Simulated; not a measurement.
**CH₂ClF₃Ga: molecular dynamics (part 1 of 5)**

The run: molecular dynamics of CH₂ClF₃Ga, multiplicity 2. Method and program: UKS PBE/def2-SVP.

It belongs to a series of runs on one base structure; here: dynamics from the highest image of the converged band. Figures and captions count atoms from 1; the log counts them from 0 in places.

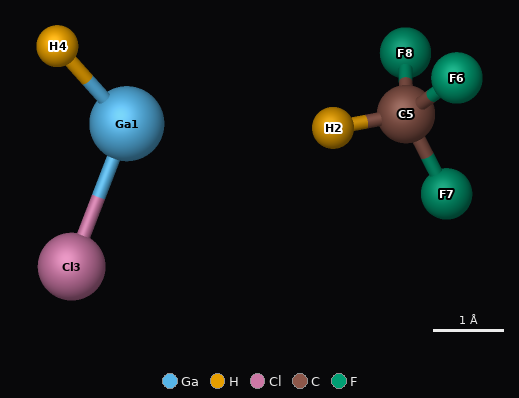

The structure as given in the input (ball-and-stick view, seen at a tilt; atoms are numbered from 1 in the order of the input). Sticks mark near contacts. Bond lengths as drawn: Cl–Ga 2.19 Å, C–F 1.34 to 1.35 Å, C–H 1.12 Å and Ga–H 1.62 Å.

Input
```yaml
crystal:
  periodic: [false, false, false]
  atoms:
    - { symbol: Ga, position_ang: [-0.158661, 0.016765, -0.683127] }
    - { symbol: H, position_ang: [0.171152, 0.015951, 2.463958] }
    - { symbol: Cl, position_ang: [1.851831, -0.015923, -1.557216] }
    - { symbol: H, position_ang: [-1.389595, -0.007347, -1.742406] }
    - { symbol: C, position_ang: [0.062412, 0.002006, 3.57519] }
    - { symbol: F, position_ang: [-0.653049, -1.071893, 3.955287] }
    - { symbol: F, position_ang: [1.268706, -0.052391, 4.164087] }
    - { symbol: F, position_ang: [-0.572596, 1.112731, 3.991228] }
magnetization:
  spin_polarized: true
  initial_magnetization: 1
basis:
  gaussian: { orbitals: def2-SVP }
hamiltonian:
  xc: pbe
md:
  timestep: 0.5
  n_steps: 200
  ensemble: nve
  temperature: 100.0
  initial_velocities: maxwell_boltzmann
  seed: 2480
```

Hardware: 4 threads of Arm Neoverse V1, 24 GiB of memory available, shared host.

Launched with:
```bash
dft run input.yaml --threads 4 --pin off --max-ram 5120MiB --backend cpu --events-out ev --progress --plain --runs-dir out
```

The program's output
```
Engine: dft, aarch64-unknown-linux-gnu
Functional definition: PBE
  parameter kappa = 0.804
  parameter beta = 0.06672455060314922
  exchange = pbe_x(kappa = kappa, mu = beta*pi^2/3)
  correlation = pbe_c(beta = beta)
1268 factors; their error is unknown
mean field evaluation 1: about -74078.5748 eV, gradient 3.1e1 eV
mean field evaluation 2: about -74072.6266 eV, gradient 5.1e1 eV
mean field evaluation 4: about -74081.4560 eV, gradient 2.4e0 eV
mean field evaluation 8: about -74081.4106 eV, gradient 1.2e-1 eV
mean field evaluation 16: about -74081.4106 eV, gradient 3.5e-5 eV
mean field -74081.41063014 eV, -2722.4416264738 hartree, gradient 3.5e-5 eV, S^2 0.752854; 0 other end points of the search recorded, 0 dependent functions left out
the calculation of the forces begins
reference -74081.41066601 eV, -2722.4416277924 hartree; 42, 41 occupied and 74, 75 virtual orbitals, 1268 factors
md step     0: t =     0.00 fs  T =   100.0 K  F+E_penalty+E_count = -74081.41063014 eV  E_kin = 0.077556 eV  conserved = -74081.33307414 eV  (30 SCF iters)
these checks for a lower state are left out or cut short: starts, cluster_reference, orbital_swaps, neighbouring_geometries, increment
1268 factors; their error is unknown
mean field -74081.41037740 eV, -2722.4416171859 hartree, gradient 2.5e-5 eV, S^2 0.752850; 0 other end points of the search recorded, 0 dependent functions left out
the calculation of the forces begins
reference -74081.41041329 eV, -2722.4416185049 hartree; 42, 41 occupied and 74, 75 virtual orbitals, 1268 factors
md step     1: t =     0.50 fs  T =    99.7 K  F+E_penalty+E_count = -74081.41037740 eV  E_kin = 0.077304 eV  conserved = -74081.33307304 eV  (26 SCF iters)
[... from here on the SCF iterations and repeated set-up lines of each step are left out, up to the last step ...]
md step     2: t =     1.00 fs  T =    98.9 K  F+E_penalty+E_count = -74081.40974748 eV  E_kin = 0.076677 eV  conserved = -74081.33307005 eV  (26 SCF iters)
md step     3: t =     1.50 fs  T =    97.6 K  F+E_penalty+E_count = -74081.40878820 eV  E_kin = 0.075722 eV  conserved = -74081.33306586 eV  (26 SCF iters)
md step     4: t =     2.00 fs  T =    96.1 K  F+E_penalty+E_count = -74081.40756891 eV  E_kin = 0.074508 eV  conserved = -74081.33306074 eV  (26 SCF iters)
md step     5: t =     2.50 fs  T =    94.3 K  F+E_penalty+E_count = -74081.40617106 eV  E_kin = 0.073115 eV  conserved = -74081.33305559 eV  (26 SCF iters)
md step     6: t =     3.00 fs  T =    92.4 K  F+E_penalty+E_count = -74081.40467626 eV  E_kin = 0.071625 eV  conserved = -74081.33305098 eV  (26 SCF iters)
md step     7: t =     3.50 fs  T =    90.4 K  F+E_penalty+E_count = -74081.40315774 eV  E_kin = 0.070111 eV  conserved = -74081.33304721 eV  (26 SCF iters)
md step     8: t =     4.00 fs  T =    88.5 K  F+E_penalty+E_count = -74081.40167551 eV  E_kin = 0.068631 eV  conserved = -74081.33304429 eV  (26 SCF iters)
md step     9: t =     4.50 fs  T =    86.7 K  F+E_penalty+E_count = -74081.40027635 eV  E_kin = 0.067234 eV  conserved = -74081.33304221 eV  (26 SCF iters)
md step    10: t =     5.00 fs  T =    85.0 K  F+E_penalty+E_count = -74081.39899659 eV  E_kin = 0.065956 eV  conserved = -74081.33304036 eV  (26 SCF iters)
md step    11: t =     5.50 fs  T =    83.6 K  F+E_penalty+E_count = -74081.39786837 eV  E_kin = 0.064830 eV  conserved = -74081.33303828 eV  (26 SCF iters)
md step    12: t =     6.00 fs  T =    82.4 K  F+E_penalty+E_count = -74081.39692510 eV  E_kin = 0.063889 eV  conserved = -74081.33303596 eV  (26 SCF iters)
md step    13: t =     6.50 fs  T =    81.5 K  F+E_penalty+E_count = -74081.39620358 eV  E_kin = 0.063170 eV  conserved = -74081.33303351 eV  (26 SCF iters)
md step    14: t =     7.00 fs  T =    80.9 K  F+E_penalty+E_count = -74081.39574256 eV  E_kin = 0.062711 eV  conserved = -74081.33303132 eV  (26 SCF iters)
md step    15: t =     7.50 fs  T =    80.6 K  F+E_penalty+E_count = -74081.39557659 eV  E_kin = 0.062547 eV  conserved = -74081.33302996 eV  (26 SCF iters)
md step    16: t =     8.00 fs  T =    80.8 K  F+E_penalty+E_count = -74081.39572684 eV  E_kin = 0.062697 eV  conserved = -74081.33303005 eV  (26 SCF iters)
md step    17: t =     8.50 fs  T =    81.4 K  F+E_penalty+E_count = -74081.39619174 eV  E_kin = 0.063160 eV  conserved = -74081.33303197 eV  (26 SCF iters)
md step    18: t =     9.00 fs  T =    82.4 K  F+E_penalty+E_count = -74081.39694064 eV  E_kin = 0.063905 eV  conserved = -74081.33303579 eV  (26 SCF iters)
md step    19: t =     9.50 fs  T =    83.6 K  F+E_penalty+E_count = -74081.39791309 eV  E_kin = 0.064872 eV  conserved = -74081.33304108 eV  (26 SCF iters)
md step    20: t =    10.00 fs  T =    85.1 K  F+E_penalty+E_count = -74081.39902493 eV  E_kin = 0.065978 eV  conserved = -74081.33304720 eV  (26 SCF iters)
md step    21: t =    10.50 fs  T =    86.6 K  F+E_penalty+E_count = -74081.40017942 eV  E_kin = 0.067126 eV  conserved = -74081.33305323 eV  (26 SCF iters)
md step    22: t =    11.00 fs  T =    88.0 K  F+E_penalty+E_count = -74081.40128131 eV  E_kin = 0.068223 eV  conserved = -74081.33305834 eV  (32 SCF iters)
md step    23: t =    11.50 fs  T =    89.2 K  F+E_penalty+E_count = -74081.40224963 eV  E_kin = 0.069188 eV  conserved = -74081.33306198 eV  (26 SCF iters)
md step    24: t =    12.00 fs  T =    90.2 K  F+E_penalty+E_count = -74081.40302600 eV  E_kin = 0.069962 eV  conserved = -74081.33306356 eV  (26 SCF iters)
md step    25: t =    12.50 fs  T =    90.9 K  F+E_penalty+E_count = -74081.40357910 eV  E_kin = 0.070515 eV  conserved = -74081.33306411 eV  (26 SCF iters)
md step    26: t =    13.00 fs  T =    91.3 K  F+E_penalty+E_count = -74081.40389919 eV  E_kin = 0.070836 eV  conserved = -74081.33306367 eV  (26 SCF iters)
md step    27: t =    13.50 fs  T =    91.5 K  F+E_penalty+E_count = -74081.40399269 eV  E_kin = 0.070930 eV  conserved = -74081.33306278 eV  (26 SCF iters)
md step    28: t =    14.00 fs  T =    91.3 K  F+E_penalty+E_count = -74081.40387318 eV  E_kin = 0.070811 eV  conserved = -74081.33306192 eV  (26 SCF iters)
md step    29: t =    14.50 fs  T =    90.9 K  F+E_penalty+E_count = -74081.40355389 eV  E_kin = 0.070493 eV  conserved = -74081.33306133 eV  (26 SCF iters)
md step    30: t =    15.00 fs  T =    90.2 K  F+E_penalty+E_count = -74081.40304366 eV  E_kin = 0.069983 eV  conserved = -74081.33306103 eV  (26 SCF iters)
md step    31: t =    15.50 fs  T =    89.3 K  F+E_penalty+E_count = -74081.40234720 eV  E_kin = 0.069286 eV  conserved = -74081.33306096 eV  (26 SCF iters)
md step    32: t =    16.00 fs  T =    88.2 K  F+E_penalty+E_count = -74081.40146875 eV  E_kin = 0.068409 eV  conserved = -74081.33306023 eV  (26 SCF iters)
md step    33: t =    16.50 fs  T =    86.9 K  F+E_penalty+E_count = -74081.40042007 eV  E_kin = 0.067362 eV  conserved = -74081.33305843 eV  (26 SCF iters)
md step    34: t =    17.00 fs  T =    85.3 K  F+E_penalty+E_count = -74081.39922758 eV  E_kin = 0.066172 eV  conserved = -74081.33305559 eV  (26 SCF iters)
md step    35: t =    17.50 fs  T =    83.7 K  F+E_penalty+E_count = -74081.39793631 eV  E_kin = 0.064885 eV  conserved = -74081.33305153 eV  (26 SCF iters)
md step    36: t =    18.00 fs  T =    82.0 K  F+E_penalty+E_count = -74081.39661076 eV  E_kin = 0.063564 eV  conserved = -74081.33304658 eV  (26 SCF iters)
md step    37: t =    18.50 fs  T =    80.3 K  F+E_penalty+E_count = -74081.39532925 eV  E_kin = 0.062288 eV  conserved = -74081.33304140 eV  (26 SCF iters)
md step    38: t =    19.00 fs  T =    78.8 K  F+E_penalty+E_count = -74081.39417362 eV  E_kin = 0.061137 eV  conserved = -74081.33303680 eV  (26 SCF iters)
md step    39: t =    19.50 fs  T =    77.6 K  F+E_penalty+E_count = -74081.39321649 eV  E_kin = 0.060183 eV  conserved = -74081.33303352 eV  (26 SCF iters)
md step    40: t =    20.00 fs  T =    76.7 K  F+E_penalty+E_count = -74081.39250969 eV  E_kin = 0.059478 eV  conserved = -74081.33303202 eV  (26 SCF iters)
md step    41: t =    20.50 fs  T =    76.1 K  F+E_penalty+E_count = -74081.39207712 eV  E_kin = 0.059045 eV  conserved = -74081.33303233 eV  (26 SCF iters)
md step    42: t =    21.00 fs  T =    75.9 K  F+E_penalty+E_count = -74081.39191418 eV  E_kin = 0.058880 eV  conserved = -74081.33303407 eV  (27 SCF iters)
md step    43: t =    21.50 fs  T =    76.0 K  F+E_penalty+E_count = -74081.39199373 eV  E_kin = 0.058957 eV  conserved = -74081.33303658 eV  (26 SCF iters)
md step    44: t =    22.00 fs  T =    76.4 K  F+E_penalty+E_count = -74081.39227651 eV  E_kin = 0.059237 eV  conserved = -74081.33303914 eV  (26 SCF iters)
md step    45: t =    22.50 fs  T =    77.0 K  F+E_penalty+E_count = -74081.39272243 eV  E_kin = 0.059681 eV  conserved = -74081.33304117 eV  (26 SCF iters)
md step    46: t =    23.00 fs  T =    77.7 K  F+E_penalty+E_count = -74081.39329922 eV  E_kin = 0.060257 eV  conserved = -74081.33304223 eV  (26 SCF iters)
md step    47: t =    23.50 fs  T =    78.6 K  F+E_penalty+E_count = -74081.39398717 eV  E_kin = 0.060944 eV  conserved = -74081.33304285 eV  (31 SCF iters)
md step    48: t =    24.00 fs  T =    79.6 K  F+E_penalty+E_count = -74081.39477617 eV  E_kin = 0.061733 eV  conserved = -74081.33304320 eV  (26 SCF iters)
md step    49: t =    24.50 fs  T =    80.7 K  F+E_penalty+E_count = -74081.39566032 eV  E_kin = 0.062616 eV  conserved = -74081.33304383 eV  (26 SCF iters)
md step    50: t =    25.00 fs  T =    82.0 K  F+E_penalty+E_count = -74081.39662935 eV  E_kin = 0.063584 eV  conserved = -74081.33304522 eV  (26 SCF iters)
md step    51: t =    25.50 fs  T =    83.3 K  F+E_penalty+E_count = -74081.39766086 eV  E_kin = 0.064613 eV  conserved = -74081.33304765 eV  (26 SCF iters)
md step    52: t =    26.00 fs  T =    84.7 K  F+E_penalty+E_count = -74081.39871584 eV  E_kin = 0.065665 eV  conserved = -74081.33305112 eV  (26 SCF iters)
md step    53: t =    26.50 fs  T =    86.0 K  F+E_penalty+E_count = -74081.39973897 eV  E_kin = 0.066684 eV  conserved = -74081.33305528 eV  (26 SCF iters)
md step    54: t =    27.00 fs  T =    87.2 K  F+E_penalty+E_count = -74081.40066414 eV  E_kin = 0.067605 eV  conserved = -74081.33305952 eV  (26 SCF iters)
md step    55: t =    27.50 fs  T =    88.1 K  F+E_penalty+E_count = -74081.40142392 eV  E_kin = 0.068361 eV  conserved = -74081.33306312 eV  (26 SCF iters)
md step    56: t =    28.00 fs  T =    88.8 K  F+E_penalty+E_count = -74081.40196104 eV  E_kin = 0.068896 eV  conserved = -74081.33306544 eV  (26 SCF iters)
md step    57: t =    28.50 fs  T =    89.2 K  F+E_penalty+E_count = -74081.40223866 eV  E_kin = 0.069173 eV  conserved = -74081.33306606 eV  (27 SCF iters)
md step    58: t =    29.00 fs  T =    89.2 K  F+E_penalty+E_count = -74081.40224699 eV  E_kin = 0.069182 eV  conserved = -74081.33306517 eV  (26 SCF iters)
md step    59: t =    29.50 fs  T =    88.9 K  F+E_penalty+E_count = -74081.40200286 eV  E_kin = 0.068940 eV  conserved = -74081.33306271 eV  (26 SCF iters)
md step    60: t =    30.00 fs  T =    88.3 K  F+E_penalty+E_count = -74081.40154514 eV  E_kin = 0.068486 eV  conserved = -74081.33305957 eV  (26 SCF iters)
md step    61: t =    30.50 fs  T =    87.5 K  F+E_penalty+E_count = -74081.40092335 eV  E_kin = 0.067867 eV  conserved = -74081.33305651 eV  (26 SCF iters)
md step    62: t =    31.00 fs  T =    86.6 K  F+E_penalty+E_count = -74081.40018591 eV  E_kin = 0.067132 eV  conserved = -74081.33305440 eV  (26 SCF iters)
md step    63: t =    31.50 fs  T =    85.5 K  F+E_penalty+E_count = -74081.39936936 eV  E_kin = 0.066316 eV  conserved = -74081.33305309 eV  (26 SCF iters)
md step    64: t =    32.00 fs  T =    84.4 K  F+E_penalty+E_count = -74081.39849489 eV  E_kin = 0.065442 eV  conserved = -74081.33305269 eV  (26 SCF iters)
md step    65: t =    32.50 fs  T =    83.2 K  F+E_penalty+E_count = -74081.39756936 eV  E_kin = 0.064517 eV  conserved = -74081.33305273 eV  (26 SCF iters)
md step    66: t =    33.00 fs  T =    81.9 K  F+E_penalty+E_count = -74081.39659278 eV  E_kin = 0.063540 eV  conserved = -74081.33305256 eV  (26 SCF iters)
md step    67: t =    33.50 fs  T =    80.6 K  F+E_penalty+E_count = -74081.39556824 eV  E_kin = 0.062517 eV  conserved = -74081.33305162 eV  (26 SCF iters)
md step    68: t =    34.00 fs  T =    79.2 K  F+E_penalty+E_count = -74081.39451072 eV  E_kin = 0.061461 eV  conserved = -74081.33304962 eV  (26 SCF iters)
md step    69: t =    34.50 fs  T =    77.9 K  F+E_penalty+E_count = -74081.39345180 eV  E_kin = 0.060405 eV  conserved = -74081.33304663 eV  (26 SCF iters)
md step    70: t =    35.00 fs  T =    76.6 K  F+E_penalty+E_count = -74081.39243862 eV  E_kin = 0.059396 eV  conserved = -74081.33304307 eV  (26 SCF iters)
md step    71: t =    35.50 fs  T =    75.4 K  F+E_penalty+E_count = -74081.39152737 eV  E_kin = 0.058488 eV  conserved = -74081.33303957 eV  (33 SCF iters)
md step    72: t =    36.00 fs  T =    74.4 K  F+E_penalty+E_count = -74081.39077327 eV  E_kin = 0.057736 eV  conserved = -74081.33303681 eV  (26 SCF iters)
md step    73: t =    36.50 fs  T =    73.7 K  F+E_penalty+E_count = -74081.39021970 eV  E_kin = 0.057184 eV  conserved = -74081.33303536 eV  (26 SCF iters)
md step    74: t =    37.00 fs  T =    73.3 K  F+E_penalty+E_count = -74081.38988956 eV  E_kin = 0.056854 eV  conserved = -74081.33303548 eV  (26 SCF iters)
md step    75: t =    37.50 fs  T =    73.2 K  F+E_penalty+E_count = -74081.38978088 eV  E_kin = 0.056744 eV  conserved = -74081.33303710 eV  (26 SCF iters)
md step    76: t =    38.00 fs  T =    73.3 K  F+E_penalty+E_count = -74081.38986791 eV  E_kin = 0.056828 eV  conserved = -74081.33303984 eV  (26 SCF iters)
md step    77: t =    38.50 fs  T =    73.6 K  F+E_penalty+E_count = -74081.39010734 eV  E_kin = 0.057064 eV  conserved = -74081.33304308 eV  (26 SCF iters)
md step    78: t =    39.00 fs  T =    74.0 K  F+E_penalty+E_count = -74081.39044805 eV  E_kin = 0.057402 eV  conserved = -74081.33304613 eV  (26 SCF iters)
md step    79: t =    39.50 fs  T =    74.5 K  F+E_penalty+E_count = -74081.39084201 eV  E_kin = 0.057793 eV  conserved = -74081.33304864 eV  (27 SCF iters)
md step    80: t =    40.00 fs  T =    75.0 K  F+E_penalty+E_count = -74081.39125214 eV  E_kin = 0.058202 eV  conserved = -74081.33304994 eV  (27 SCF iters)
md step    81: t =    40.50 fs  T =    75.6 K  F+E_penalty+E_count = -74081.39165775 eV  E_kin = 0.058607 eV  conserved = -74081.33305032 eV  (27 SCF iters)
md step    82: t =    41.00 fs  T =    76.1 K  F+E_penalty+E_count = -74081.39205207 eV  E_kin = 0.059002 eV  conserved = -74081.33305000 eV  (26 SCF iters)
md step    83: t =    41.50 fs  T =    76.6 K  F+E_penalty+E_count = -74081.39243647 eV  E_kin = 0.059386 eV  conserved = -74081.33305002 eV  (26 SCF iters)
md step    84: t =    42.00 fs  T =    77.1 K  F+E_penalty+E_count = -74081.39280964 eV  E_kin = 0.059759 eV  conserved = -74081.33305075 eV  (26 SCF iters)
md step    85: t =    42.50 fs  T =    77.5 K  F+E_penalty+E_count = -74081.39315940 eV  E_kin = 0.060107 eV  conserved = -74081.33305251 eV  (26 SCF iters)
md step    86: t =    43.00 fs  T =    77.9 K  F+E_penalty+E_count = -74081.39345736 eV  E_kin = 0.060402 eV  conserved = -74081.33305524 eV  (26 SCF iters)
md step    87: t =    43.50 fs  T =    78.1 K  F+E_penalty+E_count = -74081.39366002 eV  E_kin = 0.060602 eV  conserved = -74081.33305849 eV  (26 SCF iters)
md step    88: t =    44.00 fs  T =    78.2 K  F+E_penalty+E_count = -74081.39371570 eV  E_kin = 0.060654 eV  conserved = -74081.33306132 eV  (27 SCF iters)
md step    89: t =    44.50 fs  T =    78.0 K  F+E_penalty+E_count = -74081.39357654 eV  E_kin = 0.060513 eV  conserved = -74081.33306342 eV  (27 SCF iters)
md step    90: t =    45.00 fs  T =    77.6 K  F+E_penalty+E_count = -74081.39320891 eV  E_kin = 0.060145 eV  conserved = -74081.33306403 eV  (26 SCF iters)
md step    91: t =    45.50 fs  T =    76.8 K  F+E_penalty+E_count = -74081.39260292 eV  E_kin = 0.059540 eV  conserved = -74081.33306295 eV  (27 SCF iters)
md step    92: t =    46.00 fs  T =    75.7 K  F+E_penalty+E_count = -74081.39177517 eV  E_kin = 0.058715 eV  conserved = -74081.33306017 eV  (26 SCF iters)
md step    93: t =    46.50 fs  T =    74.4 K  F+E_penalty+E_count = -74081.39076659 eV  E_kin = 0.057710 eV  conserved = -74081.33305661 eV  (27 SCF iters)
md step    94: t =    47.00 fs  T =    73.0 K  F+E_penalty+E_count = -74081.38963316 eV  E_kin = 0.056580 eV  conserved = -74081.33305275 eV  (27 SCF iters)
md step    95: t =    47.50 fs  T =    71.4 K  F+E_penalty+E_count = -74081.38843608 eV  E_kin = 0.055387 eV  conserved = -74081.33304922 eV  (26 SCF iters)
md step    96: t =    48.00 fs  T =    69.9 K  F+E_penalty+E_count = -74081.38723127 eV  E_kin = 0.054185 eV  conserved = -74081.33304651 eV  (26 SCF iters)
md step    97: t =    48.50 fs  T =    68.4 K  F+E_penalty+E_count = -74081.38606205 eV  E_kin = 0.053017 eV  conserved = -74081.33304489 eV  (31 SCF iters)
md step    98: t =    49.00 fs  T =    66.9 K  F+E_penalty+E_count = -74081.38495589 eV  E_kin = 0.051912 eV  conserved = -74081.33304401 eV  (26 SCF iters)
md step    99: t =    49.50 fs  T =    65.6 K  F+E_penalty+E_count = -74081.38392734 eV  E_kin = 0.050884 eV  conserved = -74081.33304356 eV  (26 SCF iters)
md step   100: t =    50.00 fs  T =    64.4 K  F+E_penalty+E_count = -74081.38298389 eV  E_kin = 0.049941 eV  conserved = -74081.33304303 eV  (26 SCF iters)
md step   101: t =    50.50 fs  T =    63.3 K  F+E_penalty+E_count = -74081.38213434 eV  E_kin = 0.049092 eV  conserved = -74081.33304193 eV  (26 SCF iters)
md step   102: t =    51.00 fs  T =    62.4 K  F+E_penalty+E_count = -74081.38139635 eV  E_kin = 0.048356 eV  conserved = -74081.33304000 eV  (27 SCF iters)
md step   103: t =    51.50 fs  T =    61.6 K  F+E_penalty+E_count = -74081.38080042 eV  E_kin = 0.047763 eV  conserved = -74081.33303733 eV  (25 SCF iters)
md step   104: t =    52.00 fs  T =    61.1 K  F+E_penalty+E_count = -74081.38038865 eV  E_kin = 0.047354 eV  conserved = -74081.33303434 eV  (25 SCF iters)
md step   105: t =    52.50 fs  T =    60.8 K  F+E_penalty+E_count = -74081.38020787 eV  E_kin = 0.047176 eV  conserved = -74081.33303173 eV  (25 SCF iters)
md step   106: t =    53.00 fs  T =    60.9 K  F+E_penalty+E_count = -74081.38029886 eV  E_kin = 0.047269 eV  conserved = -74081.33303011 eV  (25 SCF iters)
md step   107: t =    53.50 fs  T =    61.4 K  F+E_penalty+E_count = -74081.38068521 eV  E_kin = 0.047655 eV  conserved = -74081.33303027 eV  (27 SCF iters)
md step   108: t =    54.00 fs  T =    62.3 K  F+E_penalty+E_count = -74081.38136389 eV  E_kin = 0.048332 eV  conserved = -74081.33303229 eV  (27 SCF iters)
md step   109: t =    54.50 fs  T =    63.5 K  F+E_penalty+E_count = -74081.38230266 eV  E_kin = 0.049267 eV  conserved = -74081.33303594 eV  (27 SCF iters)
md step   110: t =    55.00 fs  T =    65.0 K  F+E_penalty+E_count = -74081.38344362 eV  E_kin = 0.050403 eV  conserved = -74081.33304062 eV  (26 SCF iters)
md step   111: t =    55.50 fs  T =    66.6 K  F+E_penalty+E_count = -74081.38471260 eV  E_kin = 0.051667 eV  conserved = -74081.33304555 eV  (26 SCF iters)
md step   112: t =    56.00 fs  T =    68.3 K  F+E_penalty+E_count = -74081.38603128 eV  E_kin = 0.052981 eV  conserved = -74081.33305002 eV  (27 SCF iters)
md step   113: t =    56.50 fs  T =    70.0 K  F+E_penalty+E_count = -74081.38732844 eV  E_kin = 0.054275 eV  conserved = -74081.33305356 eV  (26 SCF iters)
```

Timing: the PBE/def2-SVP dynamics run behind this (8 atoms in its input) needed 6.9 min (wall time) on 4 threads of Arm Neoverse V1. The machine was shared with other jobs. The program was a development build.
